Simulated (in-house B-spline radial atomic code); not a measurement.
The Cr³⁺ ion in the configuration [Ar] 3d3 (high spin). All runs are non-relativistic, spin-polarised and spherical, computed with an in-house B-spline radial code. Hartree-Fock is the average over the configuration. Wanted, and plotted below: the eigenvalue (eV) of the 3d up orbital by 5 methods.

The deepest is Hartree-Fock (−50.0) and the shallowest revTPSS (−40.4), a spread of 9.61 eV. In order (eV): Hartree-Fock (−50.0), LDA (VWN5) (−40.8), BP86 (−40.7), PBE (−40.6), revTPSS (−40.4). On the whole, exact exchange removes self-interaction and deepens occupied levels.

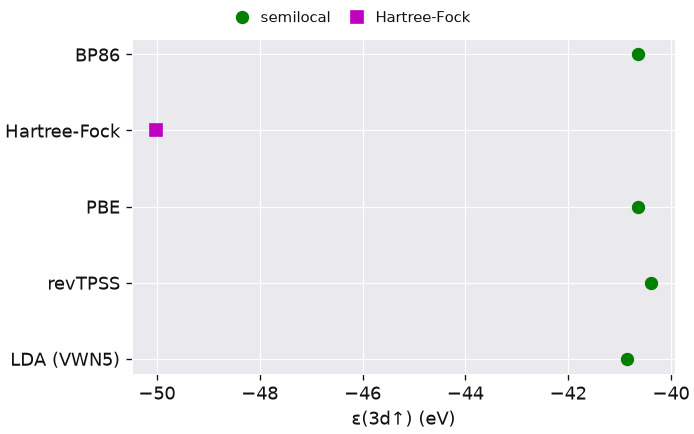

Time and hardware: 5 timed runs behind this took 0.16 to 0.49 s of wall time each (median 0.26 s), on one thread (processor not recorded).
